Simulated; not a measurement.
# Run report: CH7BFN, geometry relaxation (part 2 of 2)

Continued. System: CH7BFN. Method: RKS B3LYP-D4/6-31G*. It belongs to a series of runs on one base structure; here: end point B relaxed.

Geometry of the input (Å):
```
B  -0.0632  0.4760  -0.5020
N  0.0239  0.0122  2.1975
H  -0.7901  -0.3645  2.6816
H  0.8118  -0.0394  2.8371
C  1.3897  0.0735  -0.9215
H  1.5870  -0.9889  -0.7480
H  1.5141  0.2417  -2.0003
H  2.1536  0.6657  -0.4067
H  -1.0399  -0.1827  -0.7334
F  -0.2892  1.6877  0.0131
H  -0.1687  1.0170  2.0254
```

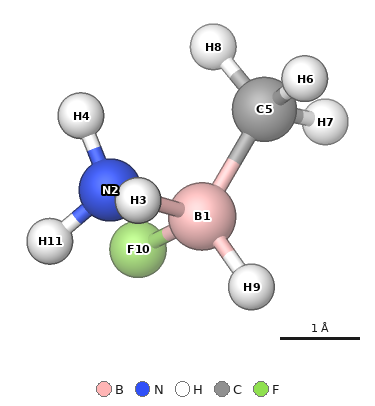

The geometry at step 10 of the log (ball-and-stick view, seen at a tilt; atoms are numbered from 1 in the order of the input).

### Trajectory as extended XYZ, continued
```
11
Properties=species:S:1:pos:R:3:forces:R:3 step=4 energy=-6036.50853
B    -0.0556    0.4776   -0.2040   -0.2922   0.4617   0.8160
N     0.0168    0.1512    1.8271   -0.2254  -0.5036   0.4345
H    -0.7156   -0.4626    2.2237    0.1916   0.3407  -0.5224
H     0.8744   -0.1790    2.2853    0.0239   0.2530  -0.3475
C     1.3701    0.0582   -0.7237    0.1826  -0.0581  -0.3106
H     1.6151   -0.9793   -0.4573    0.0602   0.0629  -0.0176
H     1.3733    0.1038   -1.8320    0.0407  -0.0016   0.2919
H     2.1769    0.7238   -0.3735   -0.1184  -0.1415  -0.0283
H    -1.0230   -0.2136   -0.3858   -0.0176  -0.0561  -0.1390
F    -0.3240    1.8338   -0.1083    0.0769  -0.3885  -0.1114
H    -0.1792    1.0843    2.1915    0.0777   0.0311  -0.0655
11
Properties=species:S:1:pos:R:3:forces:R:3 step=5 energy=-6036.65874
B    -0.0576    0.4609   -0.0450   -0.1374   0.1675   0.2991
N     0.0275    0.2045    1.7036   -0.2650  -0.3306   1.0457
H    -0.6923   -0.4614    2.0345    0.2042   0.4229  -0.3704
H     0.9022   -0.1679    2.1001   -0.0442   0.3138  -0.3689
C     1.3528    0.0447   -0.6488    0.1054  -0.0709  -0.3128
H     1.6259   -0.9925   -0.4115    0.0741  -0.0272   0.0077
H     1.3202    0.1074   -1.7516    0.0024  -0.0076   0.2154
H     2.1727    0.7051   -0.3275   -0.0122  -0.0537   0.0486
H    -1.0163   -0.2289   -0.3063   -0.0565  -0.1211  -0.1351
F    -0.3369    1.8260   -0.0896   -0.0217   0.1174  -0.0177
H    -0.1691    1.1004    2.1851    0.1510  -0.4107  -0.4115
11
Properties=species:S:1:pos:R:3:forces:R:3 step=6 energy=-6036.69330
B    -0.0809    0.4613   -0.0180   -0.0060   0.0819  -0.0073
N     0.0341    0.2079    1.6762    0.0323  -0.1580   0.7056
H    -0.6614   -0.4647    2.0099    0.0270   0.1142  -0.0952
H     0.9467   -0.1316    2.0067   -0.1662   0.1795  -0.2183
C     1.3397    0.0345   -0.6149    0.0365   0.0166  -0.2160
H     1.6074   -1.0111   -0.4021   -0.0111  -0.0006   0.0122
H     1.3265    0.1301   -1.7100    0.0408  -0.0051   0.0439
H     2.1619    0.6733   -0.2564    0.0034  -0.0146   0.0151
H    -1.0305   -0.2364   -0.3178   -0.0152  -0.0074  -0.0400
F    -0.3599    1.8347   -0.0795    0.0184  -0.0495  -0.0092
H    -0.1545    1.1004    2.1486    0.0401  -0.1569  -0.1906
11
Properties=species:S:1:pos:R:3:forces:R:3 step=7 energy=-6036.71127
B    -0.0757    0.4729   -0.0192   -0.1161   0.0085  -0.0534
N     0.0311    0.2040    1.7013    0.0958  -0.0135  -0.1488
H    -0.5569   -0.5632    2.0214    0.0017  -0.0413   0.0085
H     0.9902    0.0330    2.0089   -0.0535   0.0234   0.0209
C     1.3318    0.0134   -0.6294    0.0149  -0.0497   0.0952
H     1.5523   -1.0468   -0.4326    0.0206   0.0148  -0.0191
H     1.3509    0.1374   -1.7192   -0.0317   0.0132   0.0002
H     2.1686    0.6098   -0.2318    0.0236  -0.0236  -0.0169
H    -1.0545   -0.1803   -0.3312    0.0382  -0.0456   0.0468
F    -0.3117    1.8510   -0.0581    0.0395   0.0800   0.0214
H    -0.2968    1.0672    2.1327   -0.0329   0.0339   0.0452
11
Properties=species:S:1:pos:R:3:forces:R:3 step=8 energy=-6036.72470
B    -0.0612    0.4956   -0.0045    0.4153   0.0841   0.0479
N     0.0294    0.2071    1.6935   -0.0343   0.0967   0.0569
H    -0.4156   -0.6645    1.9852    0.0409   0.0690  -0.0479
H     0.9837    0.2219    2.0593   -0.0331   0.0373  -0.0363
C     1.3222   -0.0152   -0.6338   -0.0136  -0.0004   0.0343
H     1.5131   -1.0845   -0.4647    0.0022  -0.0152   0.0034
H     1.3199    0.1319   -1.7207    0.0056  -0.0004  -0.0264
H     2.1878    0.5461   -0.2459   -0.0035  -0.0280  -0.0077
H    -1.0493   -0.1201   -0.2950   -0.3368  -0.1297  -0.1369
F    -0.2206    1.8878   -0.0352   -0.0556  -0.0074   0.0352
H    -0.4801    0.9922    2.1047    0.0128  -0.1061   0.0777
11
Properties=species:S:1:pos:R:3:forces:R:3 step=9 energy=-6036.67190 accepted=F
B    -0.0459    0.5177    0.0016    0.4892   0.2442   0.1704
N     0.0297    0.2201    1.6930   -0.3296   0.1146   0.9734
H    -0.2606   -0.7586    1.9468    0.3717   1.2121  -0.2107
H     0.9779    0.4149    2.1010   -1.0545  -0.2148  -0.3942
C     1.3145   -0.0438   -0.6395   -0.0106   0.0247   0.0191
H     1.4647   -1.1236   -0.4927   -0.0140   0.0131   0.0089
H     1.3053    0.1225   -1.7248    0.0200  -0.0094   0.0026
H     2.2090    0.4748   -0.2533   -0.0630  -0.0460  -0.0192
H    -1.0606   -0.0558   -0.2874   -0.3275  -0.1119  -0.1385
F    -0.1473    1.9208   -0.0132   -0.0587  -0.1671  -0.0062
H    -0.6576    0.9093    2.1114    0.9771  -1.0594  -0.4056
11
Properties=species:S:1:pos:R:3:forces:R:3 step=10 energy=-6036.74136
B    -0.0527    0.5126   -0.0006    0.0378  -0.0443   0.0135
N     0.0272    0.2231    1.6897   -0.0165  -0.0015   0.0837
H    -0.3300   -0.6977    1.9505    0.0600   0.0643  -0.0205
H     0.9768    0.3197    2.0559   -0.0385   0.0155  -0.0059
C     1.3196   -0.0294   -0.6317   -0.0191   0.0087   0.0302
H     1.4836   -1.1047   -0.4680   -0.0105   0.0033   0.0056
H     1.3200    0.1206   -1.7190   -0.0011   0.0015   0.0030
H     2.2020    0.5052   -0.2440   -0.0059  -0.0154  -0.0045
H    -1.0644   -0.0922   -0.3014   -0.0397   0.0167  -0.0430
F    -0.1979    1.9044   -0.0234    0.0011   0.0470  -0.0378
H    -0.5552    0.9366    2.1348    0.0325  -0.0958  -0.0243
11
Properties=species:S:1:pos:R:3:forces:R:3 step=11 energy=-6036.75075
B    -0.0522    0.5237    0.0000    0.0238   0.0142  -0.0044
N     0.0297    0.2293    1.6862   -0.0634  -0.0261   0.0606
H    -0.2365   -0.7263    1.9296    0.0525   0.0560  -0.0178
H     0.9649    0.4104    2.0572   -0.0291   0.0102  -0.0115
C     1.3094   -0.0423   -0.6265    0.0200  -0.0428  -0.0087
H     1.4541   -1.1213   -0.4684   -0.0011   0.0021   0.0002
H     1.3171    0.1147   -1.7131    0.0010  -0.0038   0.0116
H     2.1985    0.4755   -0.2317    0.0002  -0.0195  -0.0073
H    -1.0789   -0.0561   -0.3096    0.0073   0.0300   0.0129
F    -0.1578    1.9190   -0.0275   -0.0442   0.0385  -0.0008
H    -0.6190    0.8716    2.1466    0.0330  -0.0587  -0.0346
11
Properties=species:S:1:pos:R:3:forces:R:3 step=12 energy=-6036.74594 accepted=F
B    -0.0416    0.5487    0.0028   -0.1071  -0.0204   0.0611
N     0.0291    0.2391    1.6796   -0.0512  -0.0882   0.4928
H    -0.0969   -0.7656    1.8936    0.1098   0.6114  -0.0898
H     0.9350    0.5516    2.0690   -0.4797  -0.1702  -0.1235
C     1.3000   -0.0637   -0.6247    0.0545   0.0078  -0.0135
H     1.4082   -1.1494   -0.4784   -0.0254   0.0351   0.0060
H     1.3150    0.1044   -1.7096    0.0059  -0.0066   0.0096
H     2.2077    0.4179   -0.2244   -0.0126  -0.0282  -0.0208
H    -1.0882   -0.0038   -0.2928    0.0234   0.0289  -0.0653
F    -0.1145    1.9474   -0.0222    0.0058  -0.0399  -0.0029
H    -0.7245    0.7718    2.1501    0.4766  -0.3296  -0.2537
11
Properties=species:S:1:pos:R:3:forces:R:3 step=13 energy=-6036.75646
B    -0.0464    0.5400    0.0036    0.0086  -0.0098  -0.0246
N     0.0287    0.2314    1.6834   -0.0280  -0.0034   0.0417
H    -0.1670   -0.7448    1.9093    0.0295   0.0380  -0.0131
H     0.9448    0.4749    2.0658   -0.0214   0.0059  -0.0082
C     1.3052   -0.0507   -0.6249    0.0154  -0.0028   0.0005
H     1.4337   -1.1300   -0.4568   -0.0065  -0.0092  -0.0025
H     1.3075    0.0945   -1.7128    0.0047  -0.0016   0.0020
H     2.2065    0.4547   -0.2422   -0.0025  -0.0111  -0.0011
H    -1.0793   -0.0255   -0.3127    0.0023   0.0297   0.0175
F    -0.1361    1.9370   -0.0174   -0.0185   0.0020   0.0045
H    -0.6683    0.8168    2.1475    0.0164  -0.0380  -0.0166
11
Properties=species:S:1:pos:R:3:forces:R:3 step=14 energy=-6036.75939
B    -0.0434    0.5494    0.0032   -0.0109   0.0188   0.0241
N     0.0296    0.2365    1.6809   -0.0200  -0.0365   0.1167
H    -0.0958   -0.7563    1.8942    0.0298   0.1392  -0.0135
H     0.9257    0.5423    2.0723   -0.1092  -0.0293  -0.0347
C     1.3017   -0.0596   -0.6248   -0.0091  -0.0105   0.0024
H     1.4075   -1.1428   -0.4625   -0.0022   0.0046  -0.0044
H     1.3110    0.0905   -1.7120    0.0031   0.0028   0.0002
H     2.2121    0.4247   -0.2362   -0.0117  -0.0079  -0.0013
H    -1.0866    0.0004   -0.3080    0.0199   0.0032  -0.0105
F    -0.1195    1.9473   -0.0108    0.0044   0.0036  -0.0194
H    -0.7131    0.7660    2.1465    0.1060  -0.0881  -0.0595
11
Properties=species:S:1:pos:R:3:forces:R:3 step=15 energy=-6036.76089
B    -0.0412    0.5551    0.0054   -0.0234  -0.0084  -0.0372
N     0.0324    0.2407    1.6834   -0.0408  -0.0159   0.0611
H    -0.0458   -0.7571    1.8932    0.0164   0.1154  -0.0157
H     0.9094    0.5884    2.0813   -0.0824  -0.0275  -0.0322
C     1.2970   -0.0665   -0.6253    0.0176   0.0013   0.0238
H     1.3840   -1.1540   -0.4787   -0.0043   0.0210  -0.0012
H     1.3149    0.0994   -1.7103   -0.0035   0.0045   0.0084
H     2.2133    0.3967   -0.2247   -0.0038  -0.0122  -0.0118
H    -1.0854    0.0110   -0.3121    0.0118   0.0031   0.0270
F    -0.1114    1.9533   -0.0140    0.0195  -0.0184   0.0129
H    -0.7380    0.7312    2.1449    0.0929  -0.0629  -0.0351
11
Properties=species:S:1:pos:R:3:forces:R:3 step=16 energy=-6036.76181
B    -0.0415    0.5561    0.0044   -0.0084  -0.0051  -0.0023
N     0.0313    0.2424    1.6814    0.0037   0.0036   0.0065
H    -0.0229   -0.7542    1.8917    0.0058  -0.0026  -0.0029
H     0.8985    0.6094    2.0782   -0.0052  -0.0015  -0.0040
C     1.2957   -0.0695   -0.6240   -0.0011  -0.0020   0.0061
H     1.3749   -1.1579   -0.4845   -0.0010   0.0021  -0.0025
H     1.3167    0.1043   -1.7075    0.0016  -0.0005  -0.0015
H     2.2141    0.3845   -0.2191    0.0006  -0.0009  -0.0027
H    -1.0880    0.0161   -0.3095    0.0068   0.0031   0.0009
F    -0.1032    1.9544   -0.0133    0.0024   0.0011   0.0009
H    -0.7465    0.7128    2.1452   -0.0053   0.0026   0.0014
```

The B3LYP-D4/6-31G* relaxation behind this (11 atoms in its input) took 52 s of wall time on one thread of Arm Neoverse V2, with a peak memory of 0.16 GiB. The command was `dft run input.yaml --threads 1 --pin off --max-ram 2048MiB --backend cpu --events-out ev --progress --plain --runs-dir out`. The host was shared, so the time is rough. The program was a development build.
